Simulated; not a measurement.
# Molecular dynamics of C₂H₄N (part 1 of 3)

The run: molecular dynamics of C₂H₄N, multiplicity 2. Method and program: UKS PBE/def2-SVP.

It belongs to a series of runs on one base structure; here: dynamics from the highest image of the converged band. Figures and captions count atoms from 1; the log counts them from 0 in places.

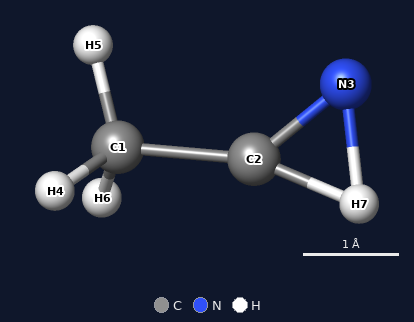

*The input geometry (ball-and-stick view, seen at a tilt; atoms are numbered from 1 in the order of the input).*

Results in brief:

- outcome: finished
- mean temperature over the second half: 1325 K
- trajectory: 200 steps, 100 fs
- ensemble: nve
- temperature in the input: 300.0 K
- time step: 0.5 fs
- potential energy (last step): −3618.5426 eV
- mean-field energy (last step): −3618.5426 eV
- ⟨S²⟩ (last step): 0.752
- largest force (length of the vector) (last step): 5.349 eV/Å
- hardware: 1 thread of Intel Xeon @ 2.50GHz (Skylake/Cascade Lake), 189 GiB of memory available, shared host
- wall time: 12 min
- peak memory: 0.12 GiB

Notes:

So short a trajectory is not equilibrated.

Input file:
```yaml
crystal:
  periodic: [false, false, false]
  atoms:
    - { symbol: C, position_ang: [-0.631724, 0.344496, -0.312592] }
    - { symbol: C, position_ang: [0.492207, -0.397753, 0.343763] }
    - { symbol: "N", position_ang: [1.757332, -0.318539, 0.375973] }
    - { symbol: H, position_ang: [-1.325479, 0.746406, 0.452934] }
    - { symbol: H, position_ang: [-0.222597, 1.181811, -0.920335] }
    - { symbol: H, position_ang: [-1.212314, -0.337874, -0.965491] }
    - { symbol: H, position_ang: [1.142575, -1.218548, 1.025759] }
magnetization:
  spin_polarized: true
  initial_magnetization: 1
basis:
  gaussian: { orbitals: def2-SVP }
hamiltonian:
  xc: pbe
md:
  timestep: 0.5
  n_steps: 200
  ensemble: nve
  temperature: 300.0
  initial_velocities: maxwell_boltzmann
  seed: 9977
```

Run as:
```bash
dft run input.yaml --threads 1 --pin off --max-ram 2048MiB --backend cpu --events-out ev --progress --plain --runs-dir out
```

What the program printed:
```
Engine: dft, x86_64-unknown-linux-gnu
Functional definition: PBE
  parameter kappa = 0.804
  parameter beta = 0.06672455060314922
  exchange = pbe_x(kappa = kappa, mu = beta*pi^2/3)
  correlation = pbe_c(beta = beta)
720 factors; their error is unknown
mean field evaluation 1: about -3611.9106 eV, gradient 3.5e1 eV
mean field evaluation 2: about -3603.8851 eV, gradient 5.2e1 eV
mean field evaluation 4: about -3618.1030 eV, gradient 2.6e0 eV
mean field evaluation 8: about -3618.1365 eV, gradient 1.0e-1 eV
mean field evaluation 16: about -3618.1001 eV, gradient 1.8e-4 eV
mean field -3618.10009796 eV, -132.9627261637 hartree, gradient 4.2e-5 eV, S^2 0.753804; 0 other end points of the search recorded, 0 dependent functions left out
the calculation of the forces begins
reference -3618.10012366 eV, -132.9627271082 hartree; 12, 11 occupied and 50, 51 virtual orbitals, 720 factors
md step     0: t =     0.00 fs  T =   300.0 K  F+E_penalty+E_count = -3618.10009796 eV  E_kin = 0.193890 eV  conserved = -3617.90620796 eV  (31 SCF iters)
these checks for a lower state are left out or cut short: starts, cluster_reference, orbital_swaps, neighbouring_geometries, increment
720 factors; their error is unknown
mean field -3618.09492123 eV, -132.9625359224 hartree, gradient 2.1e-5 eV, S^2 0.753775; 0 other end points of the search recorded, 0 dependent functions left out
the calculation of the forces begins
reference -3618.09494693 eV, -132.9625368669 hartree; 12, 11 occupied and 50, 51 virtual orbitals, 720 factors
md step     1: t =     0.50 fs  T =   292.1 K  F+E_penalty+E_count = -3618.09492123 eV  E_kin = 0.188759 eV  conserved = -3617.90616180 eV  (34 SCF iters)
[... from here on the SCF iterations and repeated set-up lines of each step are left out, up to the last step ...]
md step     2: t =     1.00 fs  T =   271.2 K  F+E_penalty+E_count = -3618.08115023 eV  E_kin = 0.175255 eV  conserved = -3617.90589495 eV  (35 SCF iters)
md step     3: t =     1.50 fs  T =   244.0 K  F+E_penalty+E_count = -3618.06317727 eV  E_kin = 0.157707 eV  conserved = -3617.90547053 eV  (34 SCF iters)
md step     4: t =     2.00 fs  T =   220.7 K  F+E_penalty+E_count = -3618.04771279 eV  E_kin = 0.142664 eV  conserved = -3617.90504926 eV  (34 SCF iters)
md step     5: t =     2.50 fs  T =   211.2 K  F+E_penalty+E_count = -3618.04130867 eV  E_kin = 0.136491 eV  conserved = -3617.90481784 eV  (34 SCF iters)
md step     6: t =     3.00 fs  T =   220.8 K  F+E_penalty+E_count = -3618.04756321 eV  E_kin = 0.142693 eV  conserved = -3617.90487052 eV  (34 SCF iters)
md step     7: t =     3.50 fs  T =   248.5 K  F+E_penalty+E_count = -3618.06572975 eV  E_kin = 0.160589 eV  conserved = -3617.90514049 eV  (34 SCF iters)
md step     8: t =     4.00 fs  T =   288.2 K  F+E_penalty+E_count = -3618.09170769 eV  E_kin = 0.186261 eV  conserved = -3617.90544718 eV  (34 SCF iters)
md step     9: t =     4.50 fs  T =   332.9 K  F+E_penalty+E_count = -3618.12074588 eV  E_kin = 0.215133 eV  conserved = -3617.90561337 eV  (35 SCF iters)
md step    10: t =     5.00 fs  T =   378.5 K  F+E_penalty+E_count = -3618.15016655 eV  E_kin = 0.244613 eV  conserved = -3617.90555324 eV  (33 SCF iters)
md step    11: t =     5.50 fs  T =   426.3 K  F+E_penalty+E_count = -3618.18078432 eV  E_kin = 0.275499 eV  conserved = -3617.90528507 eV  (34 SCF iters)
md step    12: t =     6.00 fs  T =   482.5 K  F+E_penalty+E_count = -3618.21675840 eV  E_kin = 0.311863 eV  conserved = -3617.90489589 eV  (34 SCF iters)
md step    13: t =     6.50 fs  T =   556.8 K  F+E_penalty+E_count = -3618.26435430 eV  E_kin = 0.359853 eV  conserved = -3617.90450115 eV  (34 SCF iters)
md step    14: t =     7.00 fs  T =   659.1 K  F+E_penalty+E_count = -3618.33021625 eV  E_kin = 0.425999 eV  conserved = -3617.90421753 eV  (33 SCF iters)
md step    15: t =     7.50 fs  T =   797.5 K  F+E_penalty+E_count = -3618.41957982 eV  E_kin = 0.515436 eV  conserved = -3617.90414337 eV  (33 SCF iters)
md step    16: t =     8.00 fs  T =   975.4 K  F+E_penalty+E_count = -3618.53473194 eV  E_kin = 0.630394 eV  conserved = -3617.90433754 eV  (33 SCF iters)
md step    17: t =     8.50 fs  T =  1190.2 K  F+E_penalty+E_count = -3618.67402763 eV  E_kin = 0.769228 eV  conserved = -3617.90479991 eV  (33 SCF iters)
md step    18: t =     9.00 fs  T =  1433.2 K  F+E_penalty+E_count = -3618.83174177 eV  E_kin = 0.926271 eV  conserved = -3617.90547062 eV  (29 SCF iters)
md step    19: t =     9.50 fs  T =  1690.4 K  F+E_penalty+E_count = -3618.99879270 eV  E_kin = 1.092533 eV  conserved = -3617.90625984 eV  (32 SCF iters)
md step    20: t =    10.00 fs  T =  1944.7 K  F+E_penalty+E_count = -3619.16397049 eV  E_kin = 1.256873 eV  conserved = -3617.90709791 eV  (32 SCF iters)
md step    21: t =    10.50 fs  T =  2177.2 K  F+E_penalty+E_count = -3619.31507226 eV  E_kin = 1.407122 eV  conserved = -3617.90795024 eV  (32 SCF iters)
md step    22: t =    11.00 fs  T =  2368.9 K  F+E_penalty+E_count = -3619.43976754 eV  E_kin = 1.531002 eV  conserved = -3617.90876539 eV  (32 SCF iters)
md step    23: t =    11.50 fs  T =  2502.6 K  F+E_penalty+E_count = -3619.52680793 eV  E_kin = 1.617402 eV  conserved = -3617.90940555 eV  (33 SCF iters)
md step    24: t =    12.00 fs  T =  2566.3 K  F+E_penalty+E_count = -3619.56828442 eV  E_kin = 1.658615 eV  conserved = -3617.90966948 eV  (33 SCF iters)
md step    25: t =    12.50 fs  T =  2557.6 K  F+E_penalty+E_count = -3619.56239874 eV  E_kin = 1.652961 eV  conserved = -3617.90943744 eV  (33 SCF iters)
md step    26: t =    13.00 fs  T =  2485.0 K  F+E_penalty+E_count = -3619.51483144 eV  E_kin = 1.606044 eV  conserved = -3617.90878703 eV  (33 SCF iters)
md step    27: t =    13.50 fs  T =  2366.2 K  F+E_penalty+E_count = -3619.43722921 eV  E_kin = 1.529258 eV  conserved = -3617.90797164 eV  (33 SCF iters)
md step    28: t =    14.00 fs  T =  2221.9 K  F+E_penalty+E_count = -3619.34329852 eV  E_kin = 1.436033 eV  conserved = -3617.90726591 eV  (33 SCF iters)
md step    29: t =    14.50 fs  T =  2070.1 K  F+E_penalty+E_count = -3619.24472375 eV  E_kin = 1.337914 eV  conserved = -3617.90680946 eV  (32 SCF iters)
md step    30: t =    15.00 fs  T =  1922.6 K  F+E_penalty+E_count = -3619.14912290 eV  E_kin = 1.242559 eV  conserved = -3617.90656371 eV  (32 SCF iters)
md step    31: t =    15.50 fs  T =  1786.0 K  F+E_penalty+E_count = -3619.06066578 eV  E_kin = 1.154282 eV  conserved = -3617.90638400 eV  (34 SCF iters)
md step    32: t =    16.00 fs  T =  1665.1 K  F+E_penalty+E_count = -3618.98227679 eV  E_kin = 1.076143 eV  conserved = -3617.90613419 eV  (34 SCF iters)
md step    33: t =    16.50 fs  T =  1565.8 K  F+E_penalty+E_count = -3618.91774142 eV  E_kin = 1.011984 eV  conserved = -3617.90575716 eV  (33 SCF iters)
md step    34: t =    17.00 fs  T =  1496.7 K  F+E_penalty+E_count = -3618.87258796 eV  E_kin = 0.967286 eV  conserved = -3617.90530209 eV  (32 SCF iters)
md step    35: t =    17.50 fs  T =  1467.4 K  F+E_penalty+E_count = -3618.85329216 eV  E_kin = 0.948353 eV  conserved = -3617.90493960 eV  (33 SCF iters)
md step    36: t =    18.00 fs  T =  1484.8 K  F+E_penalty+E_count = -3618.86461747 eV  E_kin = 0.959652 eV  conserved = -3617.90496526 eV  (29 SCF iters)
md step    37: t =    18.50 fs  T =  1546.5 K  F+E_penalty+E_count = -3618.90522196 eV  E_kin = 0.999513 eV  conserved = -3617.90570880 eV  (33 SCF iters)
md step    38: t =    19.00 fs  T =  1633.4 K  F+E_penalty+E_count = -3618.96296507 eV  E_kin = 1.055661 eV  conserved = -3617.90730382 eV  (34 SCF iters)
md step    39: t =    19.50 fs  T =  1708.0 K  F+E_penalty+E_count = -3619.01325681 eV  E_kin = 1.103864 eV  conserved = -3617.90939278 eV  (33 SCF iters)
md step    40: t =    20.00 fs  T =  1723.9 K  F+E_penalty+E_count = -3619.02496821 eV  E_kin = 1.114129 eV  conserved = -3617.91083902 eV  (32 SCF iters)
md step    41: t =    20.50 fs  T =  1652.3 K  F+E_penalty+E_count = -3618.97778735 eV  E_kin = 1.067891 eV  conserved = -3617.90989672 eV  (32 SCF iters)
md step    42: t =    21.00 fs  T =  1517.7 K  F+E_penalty+E_count = -3618.88678689 eV  E_kin = 0.980898 eV  conserved = -3617.90588896 eV  (32 SCF iters)
md step    43: t =    21.50 fs  T =  1404.1 K  F+E_penalty+E_count = -3618.80912380 eV  E_kin = 0.907454 eV  conserved = -3617.90166957 eV  (32 SCF iters)
md step    44: t =    22.00 fs  T =  1393.8 K  F+E_penalty+E_count = -3618.80261312 eV  E_kin = 0.900804 eV  conserved = -3617.90180862 eV  (33 SCF iters)
md step    45: t =    22.50 fs  T =  1483.6 K  F+E_penalty+E_count = -3618.86510209 eV  E_kin = 0.958838 eV  conserved = -3617.90626404 eV  (33 SCF iters)
md step    46: t =    23.00 fs  T =  1585.5 K  F+E_penalty+E_count = -3618.93505237 eV  E_kin = 1.024681 eV  conserved = -3617.91037146 eV  (34 SCF iters)
md step    47: t =    23.50 fs  T =  1612.8 K  F+E_penalty+E_count = -3618.95355221 eV  E_kin = 1.042356 eV  conserved = -3617.91119603 eV  (32 SCF iters)
md step    48: t =    24.00 fs  T =  1543.4 K  F+E_penalty+E_count = -3618.90693789 eV  E_kin = 0.997502 eV  conserved = -3617.90943627 eV  (33 SCF iters)
md step    49: t =    24.50 fs  T =  1412.4 K  F+E_penalty+E_count = -3618.81981180 eV  E_kin = 0.912829 eV  conserved = -3617.90698257 eV  (33 SCF iters)
md step    50: t =    25.00 fs  T =  1273.9 K  F+E_penalty+E_count = -3618.72843387 eV  E_kin = 0.823291 eV  conserved = -3617.90514282 eV  (33 SCF iters)
md step    51: t =    25.50 fs  T =  1170.6 K  F+E_penalty+E_count = -3618.66090032 eV  E_kin = 0.756554 eV  conserved = -3617.90434618 eV  (34 SCF iters)
md step    52: t =    26.00 fs  T =  1122.8 K  F+E_penalty+E_count = -3618.63005327 eV  E_kin = 0.725640 eV  conserved = -3617.90441328 eV  (34 SCF iters)
md step    53: t =    26.50 fs  T =  1130.5 K  F+E_penalty+E_count = -3618.63557458 eV  E_kin = 0.730646 eV  conserved = -3617.90492885 eV  (34 SCF iters)
md step    54: t =    27.00 fs  T =  1182.7 K  F+E_penalty+E_count = -3618.66990346 eV  E_kin = 0.764385 eV  conserved = -3617.90551858 eV  (31 SCF iters)
md step    55: t =    27.50 fs  T =  1265.5 K  F+E_penalty+E_count = -3618.72386383 eV  E_kin = 0.817890 eV  conserved = -3617.90597383 eV  (33 SCF iters)
md step    56: t =    28.00 fs  T =  1367.4 K  F+E_penalty+E_count = -3618.78997933 eV  E_kin = 0.883721 eV  conserved = -3617.90625842 eV  (34 SCF iters)
md step    57: t =    28.50 fs  T =  1480.4 K  F+E_penalty+E_count = -3618.86320953 eV  E_kin = 0.956763 eV  conserved = -3617.90644693 eV  (34 SCF iters)
md step    58: t =    29.00 fs  T =  1598.8 K  F+E_penalty+E_count = -3618.93992888 eV  E_kin = 1.033285 eV  conserved = -3617.90664396 eV  (35 SCF iters)
md step    59: t =    29.50 fs  T =  1716.6 K  F+E_penalty+E_count = -3619.01636128 eV  E_kin = 1.109451 eV  conserved = -3617.90691049 eV  (32 SCF iters)
md step    60: t =    30.00 fs  T =  1826.4 K  F+E_penalty+E_count = -3619.08759014 eV  E_kin = 1.180371 eV  conserved = -3617.90721944 eV  (34 SCF iters)
md step    61: t =    30.50 fs  T =  1919.2 K  F+E_penalty+E_count = -3619.14785753 eV  E_kin = 1.240405 eV  conserved = -3617.90745280 eV  (34 SCF iters)
md step    62: t =    31.00 fs  T =  1987.8 K  F+E_penalty+E_count = -3619.19220565 eV  E_kin = 1.284737 eV  conserved = -3617.90746862 eV  (35 SCF iters)
md step    63: t =    31.50 fs  T =  2029.0 K  F+E_penalty+E_count = -3619.21855085 eV  E_kin = 1.311326 eV  conserved = -3617.90722511 eV  (35 SCF iters)
md step    64: t =    32.00 fs  T =  2044.8 K  F+E_penalty+E_count = -3619.22844232 eV  E_kin = 1.321552 eV  conserved = -3617.90689041 eV  (35 SCF iters)
md step    65: t =    32.50 fs  T =  2039.7 K  F+E_penalty+E_count = -3619.22503356 eV  E_kin = 1.318251 eV  conserved = -3617.90678235 eV  (35 SCF iters)
md step    66: t =    33.00 fs  T =  2014.6 K  F+E_penalty+E_count = -3619.20910101 eV  E_kin = 1.302013 eV  conserved = -3617.90708828 eV  (35 SCF iters)
md step    67: t =    33.50 fs  T =  1963.5 K  F+E_penalty+E_count = -3619.17664941 eV  E_kin = 1.268994 eV  conserved = -3617.90765526 eV  (34 SCF iters)
md step    68: t =    34.00 fs  T =  1876.4 K  F+E_penalty+E_count = -3619.12084109 eV  E_kin = 1.212743 eV  conserved = -3617.90809859 eV  (34 SCF iters)
md step    69: t =    34.50 fs  T =  1746.7 K  F+E_penalty+E_count = -3619.03697288 eV  E_kin = 1.128873 eV  conserved = -3617.90809974 eV  (34 SCF iters)
md step    70: t =    35.00 fs  T =  1576.7 K  F+E_penalty+E_count = -3618.92663195 eV  E_kin = 1.019024 eV  conserved = -3617.90760796 eV  (33 SCF iters)
md step    71: t =    35.50 fs  T =  1379.4 K  F+E_penalty+E_count = -3618.79831474 eV  E_kin = 0.891503 eV  conserved = -3617.90681167 eV  (33 SCF iters)
md step    72: t =    36.00 fs  T =  1174.0 K  F+E_penalty+E_count = -3618.66472307 eV  E_kin = 0.758729 eV  conserved = -3617.90599399 eV  (33 SCF iters)
md step    73: t =    36.50 fs  T =   979.8 K  F+E_penalty+E_count = -3618.53865680 eV  E_kin = 0.633265 eV  conserved = -3617.90539141 eV  (29 SCF iters)
md step    74: t =    37.00 fs  T =   811.5 K  F+E_penalty+E_count = -3618.42956142 eV  E_kin = 0.524465 eV  conserved = -3617.90509653 eV  (33 SCF iters)
md step    75: t =    37.50 fs  T =   676.3 K  F+E_penalty+E_count = -3618.34214879 eV  E_kin = 0.437101 eV  conserved = -3617.90504812 eV  (33 SCF iters)
md step    76: t =    38.00 fs  T =   575.8 K  F+E_penalty+E_count = -3618.27726862 eV  E_kin = 0.372162 eV  conserved = -3617.90510639 eV  (33 SCF iters)
md step    77: t =    38.50 fs  T =   508.8 K  F+E_penalty+E_count = -3618.23397457 eV  E_kin = 0.328821 eV  conserved = -3617.90515319 eV  (33 SCF iters)
md step    78: t =    39.00 fs  T =   473.7 K  F+E_penalty+E_count = -3618.21133262 eV  E_kin = 0.306182 eV  conserved = -3617.90515037 eV  (33 SCF iters)
md step    79: t =    39.50 fs  T =   470.3 K  F+E_penalty+E_count = -3618.20908738 eV  E_kin = 0.303953 eV  conserved = -3617.90513461 eV  (33 SCF iters)
md step    80: t =    40.00 fs  T =   498.3 K  F+E_penalty+E_count = -3618.22721846 eV  E_kin = 0.322045 eV  conserved = -3617.90517313 eV  (34 SCF iters)
md step    81: t =    40.50 fs  T =   556.6 K  F+E_penalty+E_count = -3618.26502306 eV  E_kin = 0.359712 eV  conserved = -3617.90531132 eV  (33 SCF iters)
md step    82: t =    41.00 fs  T =   642.1 K  F+E_penalty+E_count = -3618.32049978 eV  E_kin = 0.414968 eV  conserved = -3617.90553189 eV  (33 SCF iters)
md step    83: t =    41.50 fs  T =   750.3 K  F+E_penalty+E_count = -3618.39064465 eV  E_kin = 0.484910 eV  conserved = -3617.90573442 eV  (32 SCF iters)
md step    84: t =    42.00 fs  T =   877.5 K  F+E_penalty+E_count = -3618.47288685 eV  E_kin = 0.567119 eV  conserved = -3617.90576780 eV  (32 SCF iters)
md step    85: t =    42.50 fs  T =  1023.5 K  F+E_penalty+E_count = -3618.56706287 eV  E_kin = 0.661501 eV  conserved = -3617.90556203 eV  (32 SCF iters)
md step    86: t =    43.00 fs  T =  1192.5 K  F+E_penalty+E_count = -3618.67602131 eV  E_kin = 0.770706 eV  conserved = -3617.90531526 eV  (32 SCF iters)
md step    87: t =    43.50 fs  T =  1387.9 K  F+E_penalty+E_count = -3618.80248857 eV  E_kin = 0.896986 eV  conserved = -3617.90550233 eV  (32 SCF iters)
```
